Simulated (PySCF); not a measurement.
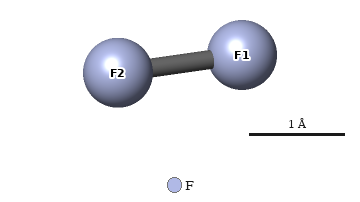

Fig. 1: The structure (ball-and-stick view, seen at an oblique angle; atoms are numbered from 1 in the order of the input). Bond lengths as drawn: F–F 1.40 Å.

## NMR shielding calculation of F2

F2 (fluorine), SMILES FF, computed with GIAO PBE0/pcSseg-1 NMR shielding, non-relativistic, gas phase (PySCF 2.14.0).

The geometry comes from this level: GFN2-xTB. Figures and captions count atoms from 1; the log counts them from 0 in places.

The program's output:
```
coarse grid: 2176 points
cycle   1  E = -199.2733417330  dE =  4.592e-02  |g| = 2.409e-01  |ddm| = 1.167e+00
cycle   2  E = -199.2791252370  dE = -5.784e-03  |g| = 1.188e-01  |ddm| = 1.316e-01
cycle   3  E = -199.2809789655  dE = -1.854e-03  |g| = 1.707e-02  |ddm| = 4.820e-02
cycle   4  E = -199.2810127716  dE = -3.381e-05  |g| = 5.114e-03  |ddm| = 9.339e-03
cycle   5  E = -199.2810159863  dE = -3.215e-06  |g| = 4.939e-05  |ddm| = 2.246e-03
final grid: 23208 points
cycle   6  E = -199.3027180860  dE = -4.769e-06  |g| = 5.300e-04  |ddm| = 3.785e-03
cycle   7  E = -199.3027181076  dE = -2.166e-08  |g| = 3.198e-04  |ddm| = 4.238e-04
cycle   8  E = -199.3027181201  dE = -1.247e-08  |g| = 5.742e-05  |ddm| = 1.591e-04
cycle   9  E = -199.3027181205  dE = -4.305e-10  |g| = 2.978e-06  |ddm| = 2.792e-05
converged SCF energy = -199.3027181205

GIAO shielding tensors (ppm)
atom      isotropic    diamagn.    paramagn.     s11        s22        s33       span
  0 F     -220.102     462.225    -682.326   -574.454   -574.453    488.603   1063.057
  1 F     -220.102     462.225    -682.326   -574.454   -574.454    488.603   1063.057
```

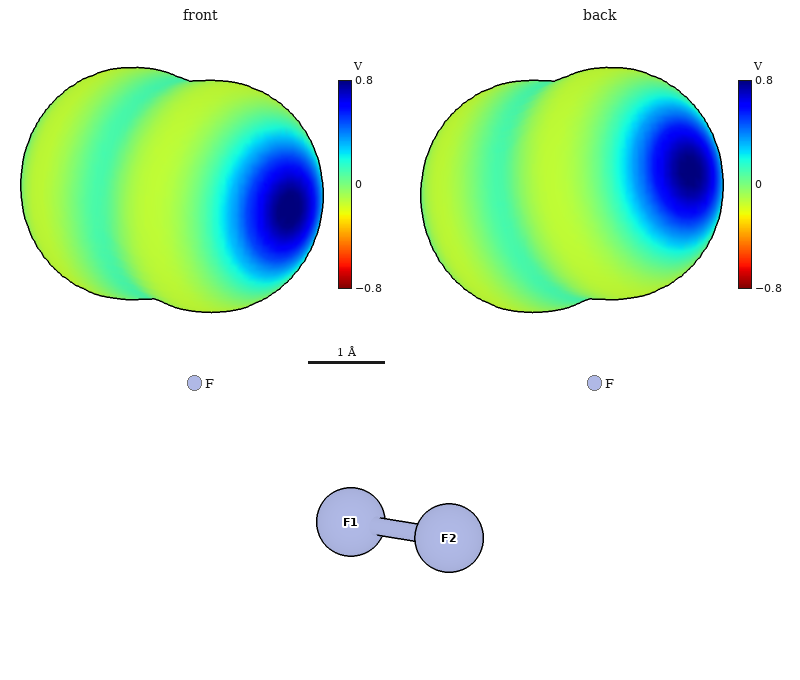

Fig. 2: The molecular electrostatic potential painted on the density surface at 0.002 e/bohr³, seen at a tilt and from behind; the colour scale runs from red (negative) to blue (positive). The bare structure is drawn below in the same view. Its dipole moment is zero.

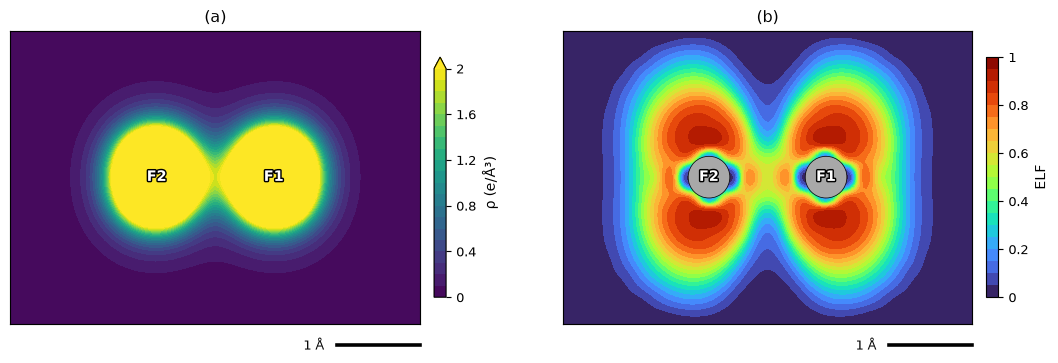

Fig. 3: (a) total electron density; (b) electron localisation function on a plane that holds the molecular axis. Grey discs, where drawn, cover atomic cores. Atoms in the plane: F. F–F (1.40 Å): ρ is about 1.9 e/Å³ halfway; the ELF peaks at about 0.75 between the atoms, which marks a covalent bond.

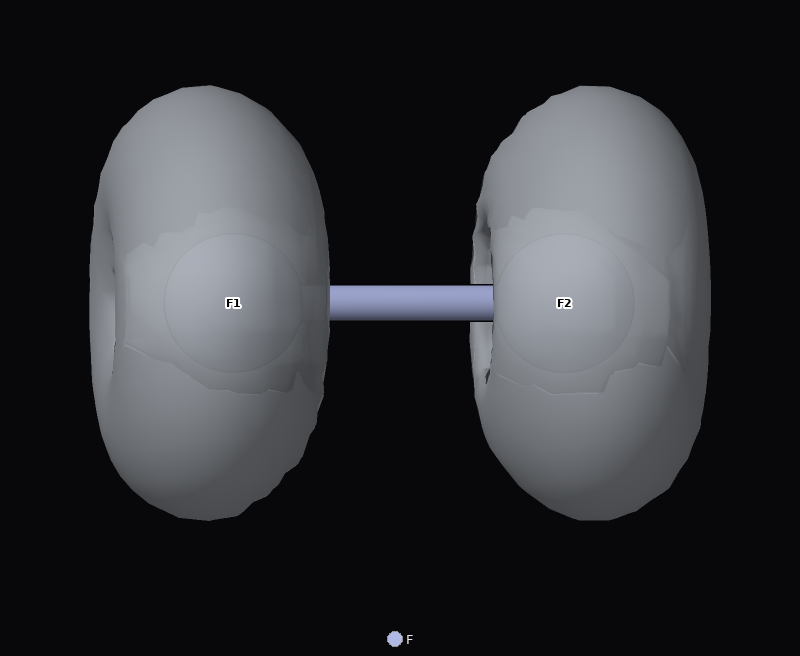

Fig. 4: Isosurface of the ELF at 0.75 (grey), seen from the side. Only the valence region is drawn (cores and ρ < 0.01 e/Å³ removed). Values along some short contacts: F–F (1.40 Å): the ELF peaks at about 0.75 between the atoms, which marks localised, shared-pair bonding.

The run was set up as follows.

Input file:
```
{"job": {"kind": "nmr", "xc": "PBE0", "basis": "pcSseg-1"}, "charge": 0, "multiplicity": 1}
F      0.703071    -0.002836    -0.002908
F     -0.700314     0.004104    -0.011240
```

The first line tells a small driver script what to run in PySCF; the rest is the geometry in Å.

Launched with:
```bash
OMP_NUM_THREADS=1 python <driver script> task.json out
```

Summary:

```csv
quantity,value
outcome,converged
total energy,−199.302718 hartree
HOMO,−11.67 eV
LUMO,−3.78 eV
dipole moment,0.00 D
"isotropic shielding, F",−220.1 ppm
hardware,"1 CPU thread, shared host"
wall time,0.93 s
peak memory,0.25 GiB
```

Hardware used: one thread of Intel Xeon Platinum 8488C. The machine was shared with other jobs.
